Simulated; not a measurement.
**Molecular dynamics of WH3Cl2F (part 1 of 3)**

System: WH3Cl2F.
Method: RKS B3LYP-D4/def2-SVP.

It belongs to a series of runs on one base structure; here: dynamics from the highest image of the converged band. Figures and captions count atoms from 1; the log counts them from 0 in places.

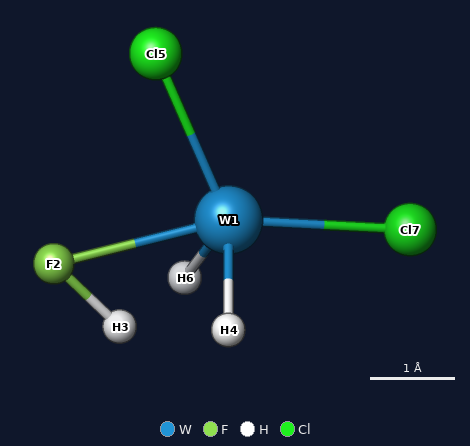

The structure as given in the input (ball-and-stick view, seen at a tilt; atoms are numbered from 1 in the order of the input). Sticks mark near contacts. Bond lengths as drawn: Cl–W 2.23 to 2.28 Å, F–H 1.15 Å, F–W 2.19 Å and H–W 1.69 Å.

Input file
```yaml
crystal:
  periodic: [false, false, false]
  atoms:
    - { symbol: W, position_ang: [-0.245376, -0.010583, -0.331351] }
    - { symbol: F, position_ang: [0.293634, -0.015087, 1.78673] }
    - { symbol: H, position_ang: [1.071785, 0.033414, 0.938042] }
    - { symbol: H, position_ang: [0.719984, 1.350055, -0.086722] }
    - { symbol: Cl, position_ang: [-2.296956, -0.145804, 0.663655] }
    - { symbol: H, position_ang: [0.860907, -1.269844, -0.139849] }
    - { symbol: Cl, position_ang: [-0.134379, 0.057847, -2.561008] }
basis:
  gaussian: { orbitals: def2-SVP }
hamiltonian:
  xc: b3lyp
  dispersion: d4
md:
  timestep: 0.5
  n_steps: 200
  ensemble: nve
  temperature: 300.0
  initial_velocities: maxwell_boltzmann
  seed: 6769
```

Run as:
```bash
dft run input.yaml --threads 2 --pin off --max-ram 3072MiB --backend cpu --events-out ev --progress --plain --runs-dir out
```

Log
```
Engine: dft, aarch64-unknown-linux-gnu
Functional definition: B3LYP
  parameter a0 = 0.2
  parameter ax = 0.72
  parameter ac = 0.81
  exchange = (1 - a0 - ax)*slater_x + ax*b88_x + a0*exact_x
  correlation = (1 - ac)*vwn_rpa_c + ac*lyp_c
1003 factors; integrals over basis functions are off by at most 2.8e-4 eV
mean field evaluation 1: about -29626.2635 eV, gradient 3.3e1 eV
mean field evaluation 2: about -29605.3622 eV, gradient 1.2e2 eV
mean field evaluation 4: about -29628.3151 eV, gradient 8.3e0 eV
mean field evaluation 8: about -29628.5288 eV, gradient 5.8e-1 eV
mean field evaluation 16: about -29628.5298 eV, gradient 3.7e-4 eV
mean field -29628.52979328 eV, -1088.8283869643 hartree, gradient 5.2e-5 eV, S^2 0.000000; 0 other end points of the search recorded, 0 dependent functions left out
the calculation of the forces begins
reference -29628.53008593 eV, -1088.8283977188 hartree; 30, 30 occupied and 67, 67 virtual orbitals, 1003 factors
md step     0: t =     0.00 fs  T =   300.0 K  F+E_penalty+E_count = -29628.83921650 eV  E_kin = 0.193890 eV  conserved = -29628.64532650 eV  (35 SCF iters)
these checks for a lower state are left out or cut short: starts, cluster_reference, orbital_swaps, neighbouring_geometries, increment
1003 factors; integrals over basis functions are off by at most 2.7e-4 eV
mean field -29628.52636361 eV, -1088.8282609261 hartree, gradient 2.3e-5 eV, S^2 0.000000; 0 other end points of the search recorded, 0 dependent functions left out
the calculation of the forces begins
reference -29628.52665609 eV, -1088.8282716748 hartree; 30, 30 occupied and 67, 67 virtual orbitals, 1003 factors
md step     1: t =     0.50 fs  T =   295.2 K  F+E_penalty+E_count = -29628.83612733 eV  E_kin = 0.190808 eV  conserved = -29628.64531954 eV  (42 SCF iters, 9 dispersion substeps)
[... from here on the SCF iterations and repeated set-up lines of each step are left out, up to the last step ...]
md step     2: t =     1.00 fs  T =   280.5 K  F+E_penalty+E_count = -29628.82656574 eV  E_kin = 0.181306 eV  conserved = -29628.64525994 eV  (40 SCF iters, 9 dispersion substeps)
md step     3: t =     1.50 fs  T =   257.5 K  F+E_penalty+E_count = -29628.81154411 eV  E_kin = 0.166392 eV  conserved = -29628.64515218 eV  (42 SCF iters, 9 dispersion substeps)
md step     4: t =     2.00 fs  T =   228.7 K  F+E_penalty+E_count = -29628.79282569 eV  E_kin = 0.147816 eV  conserved = -29628.64500935 eV  (42 SCF iters, 9 dispersion substeps)
md step     5: t =     2.50 fs  T =   197.8 K  F+E_penalty+E_count = -29628.77271548 eV  E_kin = 0.127864 eV  conserved = -29628.64485141 eV  (42 SCF iters, 9 dispersion substeps)
md step     6: t =     3.00 fs  T =   168.7 K  F+E_penalty+E_count = -29628.75374239 eV  E_kin = 0.109040 eV  conserved = -29628.64470255 eV  (40 SCF iters, 9 dispersion substeps)
md step     7: t =     3.50 fs  T =   145.0 K  F+E_penalty+E_count = -29628.73827990 eV  E_kin = 0.093693 eV  conserved = -29628.64458653 eV  (40 SCF iters, 9 dispersion substeps)
md step     8: t =     4.00 fs  T =   129.4 K  F+E_penalty+E_count = -29628.72817402 eV  E_kin = 0.083652 eV  conserved = -29628.64452206 eV  (39 SCF iters, 9 dispersion substeps)
md step     9: t =     4.50 fs  T =   123.7 K  F+E_penalty+E_count = -29628.72445059 eV  E_kin = 0.079932 eV  conserved = -29628.64451904 eV  (39 SCF iters, 9 dispersion substeps)
md step    10: t =     5.00 fs  T =   127.8 K  F+E_penalty+E_count = -29628.72716115 eV  E_kin = 0.082585 eV  conserved = -29628.64457619 eV  (39 SCF iters, 9 dispersion substeps)
md step    11: t =     5.50 fs  T =   140.4 K  F+E_penalty+E_count = -29628.73540089 eV  E_kin = 0.090719 eV  conserved = -29628.64468167 eV  (40 SCF iters, 9 dispersion substeps)
md step    12: t =     6.00 fs  T =   158.9 K  F+E_penalty+E_count = -29628.74749337 eV  E_kin = 0.102678 eV  conserved = -29628.64481575 eV  (40 SCF iters, 9 dispersion substeps)
md step    13: t =     6.50 fs  T =   180.0 K  F+E_penalty+E_count = -29628.76130127 eV  E_kin = 0.116348 eV  conserved = -29628.64495374 eV  (40 SCF iters, 9 dispersion substeps)
md step    14: t =     7.00 fs  T =   200.4 K  F+E_penalty+E_count = -29628.77460193 eV  E_kin = 0.129529 eV  conserved = -29628.64507302 eV  (42 SCF iters, 9 dispersion substeps)
md step    15: t =     7.50 fs  T =   217.1 K  F+E_penalty+E_count = -29628.78544595 eV  E_kin = 0.140290 eV  conserved = -29628.64515571 eV  (42 SCF iters, 9 dispersion substeps)
md step    16: t =     8.00 fs  T =   227.8 K  F+E_penalty+E_count = -29628.79244097 eV  E_kin = 0.147249 eV  conserved = -29628.64519166 eV  (40 SCF iters, 9 dispersion substeps)
md step    17: t =     8.50 fs  T =   231.7 K  F+E_penalty+E_count = -29628.79491793 eV  E_kin = 0.149739 eV  conserved = -29628.64517899 eV  (34 SCF iters, 9 dispersion substeps)
md step    18: t =     9.00 fs  T =   228.8 K  F+E_penalty+E_count = -29628.79297058 eV  E_kin = 0.147848 eV  conserved = -29628.64512264 eV  (40 SCF iters, 9 dispersion substeps)
md step    19: t =     9.50 fs  T =   220.3 K  F+E_penalty+E_count = -29628.78738563 eV  E_kin = 0.142353 eV  conserved = -29628.64503257 eV  (40 SCF iters, 9 dispersion substeps)
md step    20: t =    10.00 fs  T =   208.2 K  F+E_penalty+E_count = -29628.77949559 eV  E_kin = 0.134575 eV  conserved = -29628.64492095 eV  (40 SCF iters, 9 dispersion substeps)
md step    21: t =    10.50 fs  T =   195.3 K  F+E_penalty+E_count = -29628.77099354 eV  E_kin = 0.126193 eV  conserved = -29628.64480004 eV  (40 SCF iters, 9 dispersion substeps)
md step    22: t =    11.00 fs  T =   184.2 K  F+E_penalty+E_count = -29628.76374339 eV  E_kin = 0.119063 eV  conserved = -29628.64468059 eV  (39 SCF iters, 9 dispersion substeps)
md step    23: t =    11.50 fs  T =   178.0 K  F+E_penalty+E_count = -29628.75960997 eV  E_kin = 0.115039 eV  conserved = -29628.64457113 eV  (38 SCF iters, 9 dispersion substeps)
md step    24: t =    12.00 fs  T =   179.2 K  F+E_penalty+E_count = -29628.76032202 eV  E_kin = 0.115844 eV  conserved = -29628.64447776 eV  (39 SCF iters, 9 dispersion substeps)
md step    25: t =    12.50 fs  T =   190.3 K  F+E_penalty+E_count = -29628.76737201 eV  E_kin = 0.122968 eV  conserved = -29628.64440449 eV  (39 SCF iters, 9 dispersion substeps)
md step    26: t =    13.00 fs  T =   212.9 K  F+E_penalty+E_count = -29628.78194953 eV  E_kin = 0.137596 eV  conserved = -29628.64435396 eV  (39 SCF iters, 9 dispersion substeps)
md step    27: t =    13.50 fs  T =   248.4 K  F+E_penalty+E_count = -29628.80489955 eV  E_kin = 0.160571 eV  conserved = -29628.64432815 eV  (39 SCF iters, 9 dispersion substeps)
md step    28: t =    14.00 fs  T =   297.6 K  F+E_penalty+E_count = -29628.83669451 eV  E_kin = 0.192365 eV  conserved = -29628.64432922 eV  (37 SCF iters, 9 dispersion substeps)
md step    29: t =    14.50 fs  T =   360.6 K  F+E_penalty+E_count = -29628.87740764 eV  E_kin = 0.233048 eV  conserved = -29628.64436012 eV  (39 SCF iters, 9 dispersion substeps)
md step    30: t =    15.00 fs  T =   436.7 K  F+E_penalty+E_count = -29628.92667728 eV  E_kin = 0.282252 eV  conserved = -29628.64442492 eV  (38 SCF iters, 11 dispersion substeps)
md step    31: t =    15.50 fs  T =   524.7 K  F+E_penalty+E_count = -29628.98365875 eV  E_kin = 0.339131 eV  conserved = -29628.64452790 eV  (39 SCF iters, 11 dispersion substeps)
md step    32: t =    16.00 fs  T =   622.5 K  F+E_penalty+E_count = -29629.04697416 eV  E_kin = 0.402302 eV  conserved = -29628.64467226 eV  (39 SCF iters, 11 dispersion substeps)
md step    33: t =    16.50 fs  T =   727.0 K  F+E_penalty+E_count = -29629.11468676 eV  E_kin = 0.469831 eV  conserved = -29628.64485551 eV  (39 SCF iters, 13 dispersion substeps)
md step    34: t =    17.00 fs  T =   834.4 K  F+E_penalty+E_count = -29629.18435551 eV  E_kin = 0.539291 eV  conserved = -29628.64506482 eV  (38 SCF iters, 13 dispersion substeps)
md step    35: t =    17.50 fs  T =   940.7 K  F+E_penalty+E_count = -29629.25323647 eV  E_kin = 0.607964 eV  conserved = -29628.64527263 eV  (33 SCF iters, 13 dispersion substeps)
md step    36: t =    18.00 fs  T =  1041.7 K  F+E_penalty+E_count = -29629.31868926 eV  E_kin = 0.673253 eV  conserved = -29628.64543623 eV  (38 SCF iters, 15 dispersion substeps)
md step    37: t =    18.50 fs  T =  1134.6 K  F+E_penalty+E_count = -29629.37878835 eV  E_kin = 0.733284 eV  conserved = -29628.64550473 eV  (38 SCF iters, 15 dispersion substeps)
md step    38: t =    19.00 fs  T =  1218.6 K  F+E_penalty+E_count = -29629.43301520 eV  E_kin = 0.787574 eV  conserved = -29628.64544140 eV  (38 SCF iters, 15 dispersion substeps)
md step    39: t =    19.50 fs  T =  1295.8 K  F+E_penalty+E_count = -29629.48272036 eV  E_kin = 0.837467 eV  conserved = -29628.64525340 eV  (38 SCF iters, 15 dispersion substeps)
md step    40: t =    20.00 fs  T =  1370.8 K  F+E_penalty+E_count = -29629.53095555 eV  E_kin = 0.885947 eV  conserved = -29628.64500891 eV  (37 SCF iters, 17 dispersion substeps)
md step    41: t =    20.50 fs  T =  1449.2 K  F+E_penalty+E_count = -29629.58144935 eV  E_kin = 0.936625 eV  conserved = -29628.64482446 eV  (36 SCF iters, 17 dispersion substeps)
md step    42: t =    21.00 fs  T =  1535.1 K  F+E_penalty+E_count = -29629.63693269 eV  E_kin = 0.992117 eV  conserved = -29628.64481565 eV  (36 SCF iters, 17 dispersion substeps)
md step    43: t =    21.50 fs  T =  1628.5 K  F+E_penalty+E_count = -29629.69752280 eV  E_kin = 1.052490 eV  conserved = -29628.64503322 eV  (35 SCF iters, 17 dispersion substeps)
md step    44: t =    22.00 fs  T =  1724.6 K  F+E_penalty+E_count = -29629.76004111 eV  E_kin = 1.114611 eV  conserved = -29628.64543060 eV  (36 SCF iters, 17 dispersion substeps)
md step    45: t =    22.50 fs  T =  1814.7 K  F+E_penalty+E_count = -29629.81870612 eV  E_kin = 1.172820 eV  conserved = -29628.64588646 eV  (35 SCF iters, 17 dispersion substeps)
md step    46: t =    23.00 fs  T =  1888.6 K  F+E_penalty+E_count = -29629.86688135 eV  E_kin = 1.220616 eV  conserved = -29628.64626557 eV  (35 SCF iters, 17 dispersion substeps)
md step    47: t =    23.50 fs  T =  1938.0 K  F+E_penalty+E_count = -29629.89902627 eV  E_kin = 1.252550 eV  conserved = -29628.64647620 eV  (35 SCF iters, 19 dispersion substeps)
md step    48: t =    24.00 fs  T =  1958.1 K  F+E_penalty+E_count = -29629.91204024 eV  E_kin = 1.265546 eV  conserved = -29628.64649379 eV  (35 SCF iters, 19 dispersion substeps)
md step    49: t =    24.50 fs  T =  1948.5 K  F+E_penalty+E_count = -29629.90565451 eV  E_kin = 1.259306 eV  conserved = -29628.64634829 eV  (35 SCF iters, 19 dispersion substeps)
md step    50: t =    25.00 fs  T =  1912.3 K  F+E_penalty+E_count = -29629.88202928 eV  E_kin = 1.235933 eV  conserved = -29628.64609584 eV  (36 SCF iters, 19 dispersion substeps)
md step    51: t =    25.50 fs  T =  1855.4 K  F+E_penalty+E_count = -29629.84494428 eV  E_kin = 1.199148 eV  conserved = -29628.64579603 eV  (36 SCF iters, 19 dispersion substeps)
md step    52: t =    26.00 fs  T =  1784.7 K  F+E_penalty+E_count = -29629.79892929 eV  E_kin = 1.153433 eV  conserved = -29628.64549655 eV  (36 SCF iters, 19 dispersion substeps)
md step    53: t =    26.50 fs  T =  1707.1 K  F+E_penalty+E_count = -29629.74855604 eV  E_kin = 1.103329 eV  conserved = -29628.64522723 eV  (37 SCF iters, 19 dispersion substeps)
md step    54: t =    27.00 fs  T =  1629.2 K  F+E_penalty+E_count = -29629.69797162 eV  E_kin = 1.052966 eV  conserved = -29628.64500534 eV  (33 SCF iters, 19 dispersion substeps)
md step    55: t =    27.50 fs  T =  1556.3 K  F+E_penalty+E_count = -29629.65063975 eV  E_kin = 1.005806 eV  conserved = -29628.64483422 eV  (37 SCF iters, 19 dispersion substeps)
md step    56: t =    28.00 fs  T =  1492.4 K  F+E_penalty+E_count = -29629.60925131 eV  E_kin = 0.964538 eV  conserved = -29628.64471282 eV  (38 SCF iters, 19 dispersion substeps)
md step    57: t =    28.50 fs  T =  1440.7 K  F+E_penalty+E_count = -29629.57572843 eV  E_kin = 0.931093 eV  conserved = -29628.64463527 eV  (37 SCF iters, 19 dispersion substeps)
md step    58: t =    29.00 fs  T =  1402.9 K  F+E_penalty+E_count = -29629.55129810 eV  E_kin = 0.906704 eV  conserved = -29628.64459458 eV  (38 SCF iters, 19 dispersion substeps)
md step    59: t =    29.50 fs  T =  1380.2 K  F+E_penalty+E_count = -29629.53660182 eV  E_kin = 0.892018 eV  conserved = -29628.64458340 eV  (37 SCF iters, 19 dispersion substeps)
md step    60: t =    30.00 fs  T =  1372.8 K  F+E_penalty+E_count = -29629.53182194 eV  E_kin = 0.887226 eV  conserved = -29628.64459548 eV  (38 SCF iters, 19 dispersion substeps)
md step    61: t =    30.50 fs  T =  1380.4 K  F+E_penalty+E_count = -29629.53679781 eV  E_kin = 0.892172 eV  conserved = -29628.64462595 eV  (37 SCF iters, 19 dispersion substeps)
md step    62: t =    31.00 fs  T =  1402.5 K  F+E_penalty+E_count = -29629.55111216 eV  E_kin = 0.906440 eV  conserved = -29628.64467243 eV  (38 SCF iters, 19 dispersion substeps)
md step    63: t =    31.50 fs  T =  1438.0 K  F+E_penalty+E_count = -29629.57413207 eV  E_kin = 0.929397 eV  conserved = -29628.64473479 eV  (38 SCF iters, 19 dispersion substeps)
md step    64: t =    32.00 fs  T =  1485.7 K  F+E_penalty+E_count = -29629.60500041 eV  E_kin = 0.960185 eV  conserved = -29628.64481588 eV  (38 SCF iters, 19 dispersion substeps)
md step    65: t =    32.50 fs  T =  1543.6 K  F+E_penalty+E_count = -29629.64257901 eV  E_kin = 0.997657 eV  conserved = -29628.64492153 eV  (39 SCF iters, 19 dispersion substeps)
md step    66: t =    33.00 fs  T =  1609.6 K  F+E_penalty+E_count = -29629.68535231 eV  E_kin = 1.040292 eV  conserved = -29628.64506007 eV  (38 SCF iters, 19 dispersion substeps)
md step    67: t =    33.50 fs  T =  1680.4 K  F+E_penalty+E_count = -29629.73131092 eV  E_kin = 1.086069 eV  conserved = -29628.64524229 eV  (39 SCF iters, 19 dispersion substeps)
md step    68: t =    34.00 fs  T =  1752.0 K  F+E_penalty+E_count = -29629.77782550 eV  E_kin = 1.132348 eV  conserved = -29628.64547712 eV  (38 SCF iters, 19 dispersion substeps)
md step    69: t =    34.50 fs  T =  1819.3 K  F+E_penalty+E_count = -29629.82155327 eV  E_kin = 1.175785 eV  conserved = -29628.64576846 eV  (37 SCF iters, 19 dispersion substeps)
md step    70: t =    35.00 fs  T =  1875.8 K  F+E_penalty+E_count = -29629.85844035 eV  E_kin = 1.212335 eV  conserved = -29628.64610565 eV  (35 SCF iters, 19 dispersion substeps)
md step    71: t =    35.50 fs  T =  1914.7 K  F+E_penalty+E_count = -29629.88393987 eV  E_kin = 1.237485 eV  conserved = -29628.64645463 eV  (36 SCF iters, 19 dispersion substeps)
md step    72: t =    36.00 fs  T =  1929.2 K  F+E_penalty+E_count = -29629.89358114 eV  E_kin = 1.246832 eV  conserved = -29628.64674901 eV  (32 SCF iters, 19 dispersion substeps)
md step    73: t =    36.50 fs  T =  1914.1 K  F+E_penalty+E_count = -29629.88399783 eV  E_kin = 1.237106 eV  conserved = -29628.64689188 eV  (34 SCF iters, 19 dispersion substeps)
md step    74: t =    37.00 fs  T =  1868.5 K  F+E_penalty+E_count = -29629.85436188 eV  E_kin = 1.207584 eV  conserved = -29628.64677744 eV  (34 SCF iters, 19 dispersion substeps)
md step    75: t =    37.50 fs  T =  1797.2 K  F+E_penalty+E_count = -29629.80785866 eV  E_kin = 1.161516 eV  conserved = -29628.64634253 eV  (35 SCF iters, 19 dispersion substeps)
md step    76: t =    38.00 fs  T =  1712.5 K  F+E_penalty+E_count = -29629.75243464 eV  E_kin = 1.106799 eV  conserved = -29628.64563539 eV  (34 SCF iters, 19 dispersion substeps)
md step    77: t =    38.50 fs  T =  1632.4 K  F+E_penalty+E_count = -29629.69985503 eV  E_kin = 1.055000 eV  conserved = -29628.64485540 eV  (35 SCF iters, 19 dispersion substeps)
md step    78: t =    39.00 fs  T =  1575.5 K  F+E_penalty+E_count = -29629.66258314 eV  E_kin = 1.018278 eV  conserved = -29628.64430550 eV  (36 SCF iters, 19 dispersion substeps)
md step    79: t =    39.50 fs  T =  1555.0 K  F+E_penalty+E_count = -29629.64926895 eV  E_kin = 1.005024 eV  conserved = -29628.64424522 eV  (36 SCF iters, 19 dispersion substeps)
md step    80: t =    40.00 fs  T =  1572.4 K  F+E_penalty+E_count = -29629.66098957 eV  E_kin = 1.016260 eV  conserved = -29628.64472992 eV  (37 SCF iters, 19 dispersion substeps)
md step    81: t =    40.50 fs  T =  1616.8 K  F+E_penalty+E_count = -29629.69049274 eV  E_kin = 1.044925 eV  conserved = -29628.64556787 eV  (37 SCF iters, 19 dispersion substeps)
md step    82: t =    41.00 fs  T =  1668.9 K  F+E_penalty+E_count = -29629.72502077 eV  E_kin = 1.078587 eV  conserved = -29628.64643398 eV  (35 SCF iters, 19 dispersion substeps)
md step    83: t =    41.50 fs  T =  1708.3 K  F+E_penalty+E_count = -29629.75109624 eV  E_kin = 1.104051 eV  conserved = -29628.64704557 eV  (34 SCF iters, 19 dispersion substeps)
md step    84: t =    42.00 fs  T =  1719.8 K  F+E_penalty+E_count = -29629.75876859 eV  E_kin = 1.111497 eV  conserved = -29628.64727112 eV  (34 SCF iters, 19 dispersion substeps)
md step    85: t =    42.50 fs  T =  1696.7 K  F+E_penalty+E_count = -29629.74370761 eV  E_kin = 1.096574 eV  conserved = -29628.64713329 eV  (35 SCF iters, 19 dispersion substeps)
md step    86: t =    43.00 fs  T =  1640.6 K  F+E_penalty+E_count = -29629.70703615 eV  E_kin = 1.060291 eV  conserved = -29628.64674484 eV  (35 SCF iters, 19 dispersion substeps)
md step    87: t =    43.50 fs  T =  1558.9 K  F+E_penalty+E_count = -29629.65378272 eV  E_kin = 1.007546 eV  conserved = -29628.64623626 eV  (35 SCF iters, 19 dispersion substeps)
```

Time and hardware: the B3LYP-D4/def2-SVP dynamics run behind this (7 atoms in its input) took 11 min of wall time on 2 threads of Arm Neoverse V1, with a peak memory of 0.21 GiB. The host was shared, and the program was a development build.
